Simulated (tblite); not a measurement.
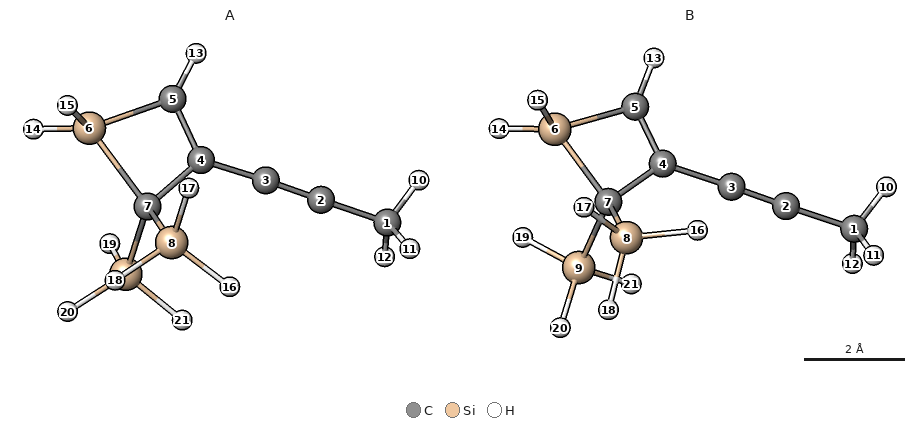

Two geometries of C₆H₁₂Si₃, drawn at one scale. One is the start of a relaxation, the other its converged end. Style: ball-and-stick. Shown at a tilt.

These are results of GFN2-xTB geometry optimisation, gas phase (tblite 0.8.0), not measurements. 

### Which of the two is the end point?

Structure A is the relaxed one. The largest move after the best rigid fit is that of H17, 1.36 Å. Largest moves by element: H 1.36 Å, Si 0.21 Å, C 0.19 Å. Among the contacts that change: Si6–C7 1.804 → 1.951 Å, C3–C4 1.490 → 1.400 Å, C4–C5 1.270 → 1.351 Å, C5–Si6 1.796 → 1.872 Å. Among the angles between lasting bonds that change: Si6–C5–H13 130.5° → 139.1°, H16–Si8–H17 115.0° → 108.4°, C5–C4–C7 100.4° → 106.1°. Among other motions, torsion angles change about C7–Si8 by about 55°, C7–Si9 by about 45°. Over 180 geometry steps the energy falls by 1.174 eV.

The GFN2-xTB geometry optimisation behind this (21 atoms in its input) took 1.9 s of wall time on one thread of Arm Neoverse V2, with a peak memory of 0.18 GiB. The host was shared with other jobs, which can slow a run.
